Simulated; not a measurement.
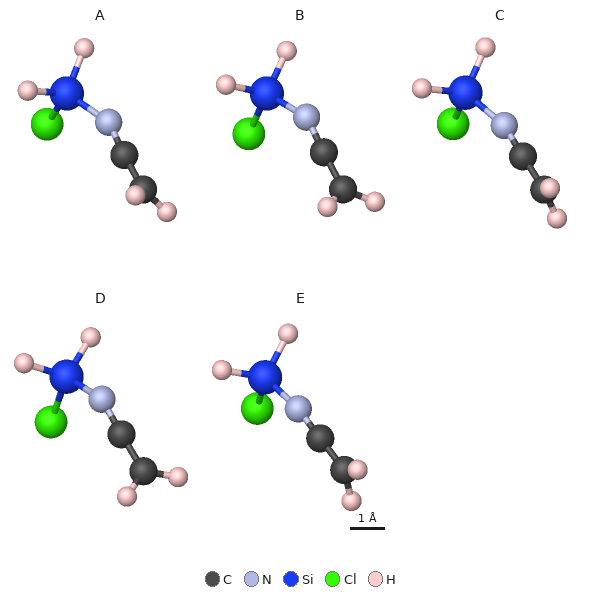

5 geometries from one relaxation of C$_{2}$H$_{4}$ClNSi (coarse preliminary run), in shuffled order. Style: ball-and-stick. Shown from a free direction.

The start comes from a force field.

The calculation used RKS PBE-D4/def2-SVP. Settings: force threshold 0.03 eV/Å; at most 200 steps.

Q: Order the frames from highest to lowest energy.

A: E, C, A, B, D. They are steps 0, 5, 8, 11, 19, at +51.4 kJ/mol, +15.4 kJ/mol, +10.3 kJ/mol, +2.08 kJ/mol relative to the last. Over 16 accepted moves (19 points after the start) the energy falls by 51.4 kJ/mol. Largest force component: 3.5 eV/Å at the start, 0.0066 eV/Å at the end. The line search rejected the trial steps at points 2, 13, 16 of the run, counted from 0. The atom that moves furthest after the best rigid fit is an H atom (1.29 Å). By element the largest moves are H 1.29 Å, Cl 0.55 Å, N 0.38 Å, C 0.14 Å, Si 0.05 Å. Among the contacts that change: H–Si 1.405 → 1.495 Å, N–Si 1.675 → 1.745 Å, C–H 1.159 → 1.099 Å, C–H 1.054 → 1.099 Å. Bond angles that change, for instance: C–N–Si 164.4° → 140.5°, N–Si–H 113.6° → 106.8°, C–C–H 125.7° → 120.3°.

The run behind this (9 atoms in its input) took 16 s (wall time) on 4 threads of Intel Xeon Platinum 8488C. The command was `dft run in.yaml --threads 4 --pin off --events-out ev --progress --plain --max-ram 10444MiB`. The host was shared with other jobs. The program was a development build.
